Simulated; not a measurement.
## Run report: Hs⁺, atomic calculation

The Hs⁺ ion in the configuration [Rn] 5f14 6d5 6f1 7s1 (high spin). Computed at this level: scalar-relativistic Kohn-Sham, SCAN, spin-polarised, spherical densities, finite nucleus (the in-house radial solver).

## Input
```
Z 108
configuration [Rn] 5f14 6d5 7s1 6f1
relativity scalar-relativistic
functional scan,scan
spin polarised
nucleus finite rms 5.9666 fm
c 137.035999084
```

Energies in input and log are in hartree, lengths in bohr (the nuclear radius in fm).

Hardware: 1 CPU thread, shared host.

## The program's output
```
1s      1   1.0000       -6405.74820382
2s      1   1.0000       -1282.94833728
2p      1   3.0000        -988.41430683
3s      1   1.0000        -341.20520301
3p      1   3.0000        -261.97559501
3d      1   5.0000        -209.88978322
4s      1   1.0000         -95.98257130
4p      1   3.0000         -70.25894737
4d      1   5.0000         -50.32769002
4f      1   7.0000         -31.30343903
5s      1   1.0000         -24.23876890
5p      1   3.0000         -15.82158948
5d      1   5.0000          -8.68882957
5f      1   7.0000          -2.16146501
6s      1   1.0000          -4.40709151
6p      1   3.0000          -2.33665154
6d      1   5.0000          -0.76044238
7s      1   1.0000          -0.77983947
6f      1   1.0000          -0.09132983
1s      2   1.0000       -6405.74706939
2s      2   1.0000       -1282.94409755
2p      2   3.0000        -988.40974439
3s      2   1.0000        -341.20357635
3p      2   3.0000        -261.97353004
3d      2   5.0000        -209.88590897
4s      2   1.0000         -95.97627785
4p      2   3.0000         -70.25429923
4d      2   5.0000         -50.32174483
4f      2   7.0000         -31.29711463
5s      2   1.0000         -24.22247619
5p      2   3.0000         -15.81065961
5d      2   5.0000          -8.67852968
5f      2   7.0000          -2.13412873
6s      2   1.0000          -4.34235953
6p      2   3.0000          -2.23343356
6d      2   0.0000          -0.60510224
7s      2   0.0000          -0.59972606
6f      2   0.0000          -0.03281882
Etot -42530.74488124927
Ekin 54628.45472559845
Encl -111799.94990982414
Eh 15277.909308240527
Exc -637.1590052641221
err 7.29308378491645e-06
it 12
```

## Orbitals

```tsv
orbital	occupation	energy (eV)	⟨r⟩ (bohr)	outer maximum (bohr)
1s up	1	−174309.3	0.01051	0.00580
1s down	1	−174309.3	0.01051	0.00580
2s up	1	−34910.8	0.04406	0.0368
2s down	1	−34910.7	0.04406	0.0368
2p up	3	−26896.1	0.04358	0.0335
2p down	3	−26896.0	0.04358	0.0335
3s up	1	−9284.7	0.1146	0.106
3s down	1	−9284.6	0.1146	0.106
3p up	3	−7128.7	0.1231	0.113
3p down	3	−7128.7	0.1231	0.113
3d up	5	−5711.4	0.1133	0.0936
3d down	5	−5711.3	0.1133	0.0936
4s up	1	−2611.8	0.2448	0.235
4s down	1	−2611.6	0.2448	0.235
4p up	3	−1911.8	0.2717	0.259
4p down	3	−1911.7	0.2717	0.259
4d up	5	−1369.5	0.2807	0.262
4d down	5	−1369.3	0.2807	0.262
4f up	7	−851.810	0.2680	0.222
4f down	7	−851.638	0.2680	0.222
5s up	1	−659.571	0.4884	0.471
5s down	1	−659.127	0.4885	0.471
5p up	3	−430.527	0.5596	0.535
5p down	3	−430.230	0.5597	0.535
5d up	5	−236.435	0.6356	0.590
5d down	5	−236.155	0.6351	0.590
6s up	1	−119.923	1.033	0.957
6s down	1	−118.162	1.026	0.955
6p up	3	−63.584	1.298	1.16
6p down	3	−60.775	1.284	1.16
5f up	7	−58.816	0.8031	0.668
5f down	7	−58.073	0.7960	0.667
7s up	1	−21.221	2.488	2.24
6d up	5	−20.693	1.883	1.56
6f up	1	−2.485	7.850	7.01
```

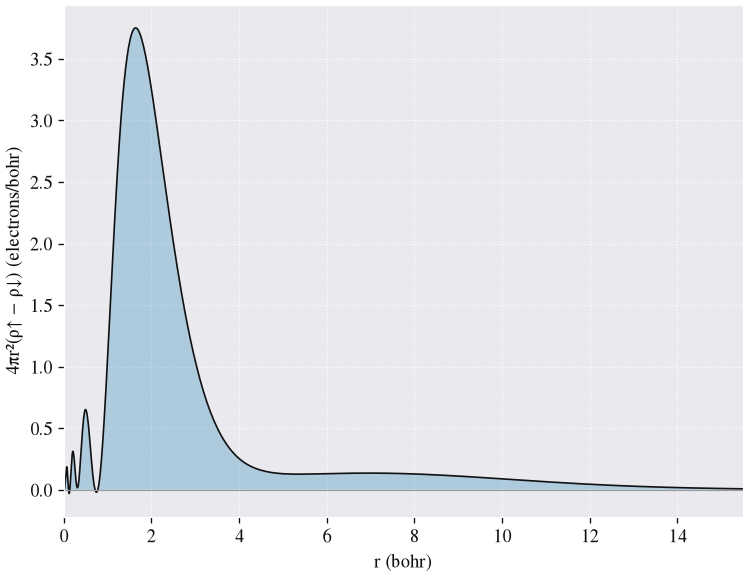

The radial spin density. The curve integrates to 7 unpaired electrons, held by 6d (+5), 6f (+1) and 7s (+1). Its largest value, 3.75 electrons/bohr, lies near r = 1.6 bohr. Regions of the opposite sign are negligible.

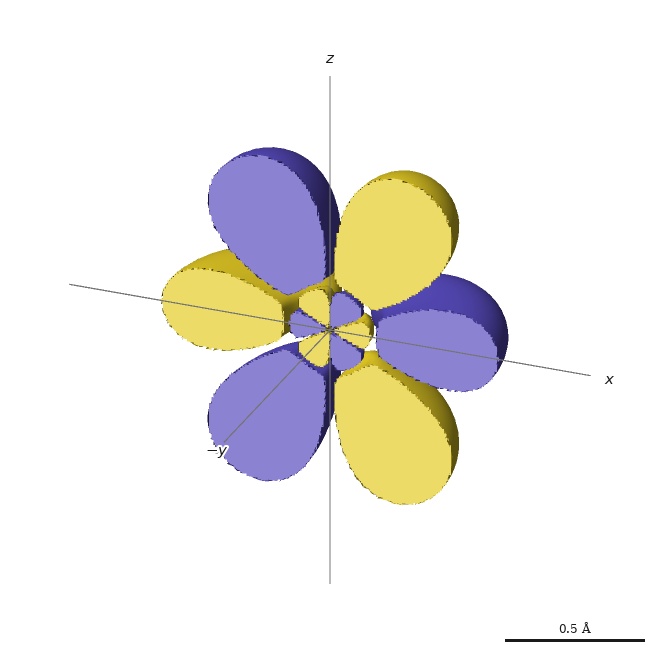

The 5f(xz²) orbital of up spin. The surface of constant |ψ| that holds about 85 % of the electron is drawn, yellow where ψ is positive and blue where it is negative, with the half in front of the xz plane cut away and the cut face painted. The radial function comes from the spherical calculation and is multiplied by a real spherical harmonic; the overall sign is chosen so that the largest lobe of P(r) is positive; at the scalar-relativistic level it is the large component. It has the nodal plane yz and two cones about z and 1 radial node, at r = 0.321 bohr. The outermost maximum of P² lies at 0.668 bohr, ⟨r⟩ = 0.803 bohr, 90 % of the charge lies within 1.23 bohr, and the eigenvalue is −58.8 eV, with 7 electrons in the shell for this spin.

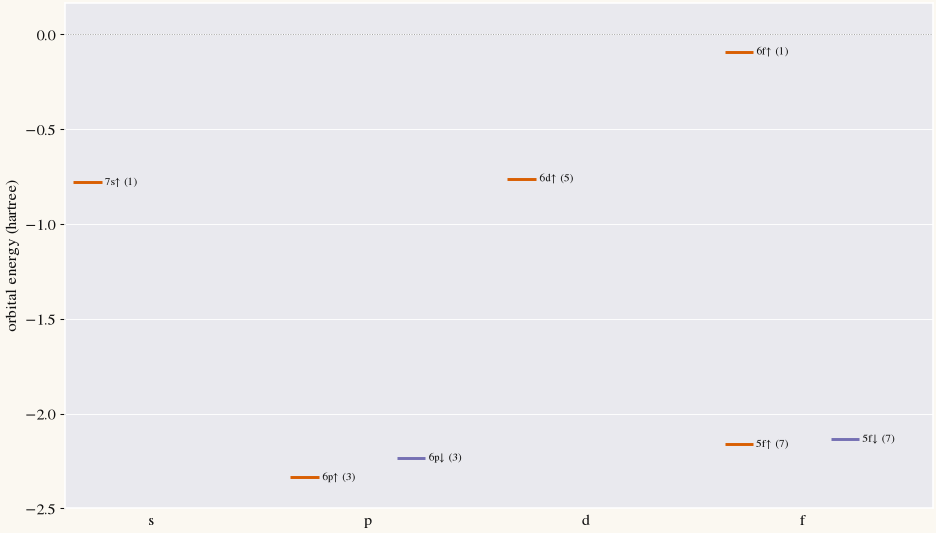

The outer levels are drawn by angular momentum (occupations in brackets, up spins at the left of each column and down spins at the right). The highest occupied level is 6f up at −0.0913 hartree. The highest 3 occupied levels, from the top down, are 6f up (−0.0913 hartree), 6d up (−0.760 hartree), 7s up (−0.780 hartree). The largest exchange splitting (down less up) among the shells drawn in both spins is that of 6p, 0.103 hartree.

## Summary

| quantity | value |
| --- | --- |
| outcome | converged |
| total energy | −42530.7449 hartree |
| kinetic energy | 54628.4547 hartree |
| electron–nucleus energy | −111799.9499 hartree |
| Hartree energy | 15277.9093 hartree |
| exchange–correlation energy | −637.159005 hartree |
| radius at density 0.001 e/bohr³ | 4.15 bohr |
| SCF iterations | 12 |

## Notes

This is an excited configuration.

The run behind this needed 0.37 s of wall time on one thread (processor not recorded).
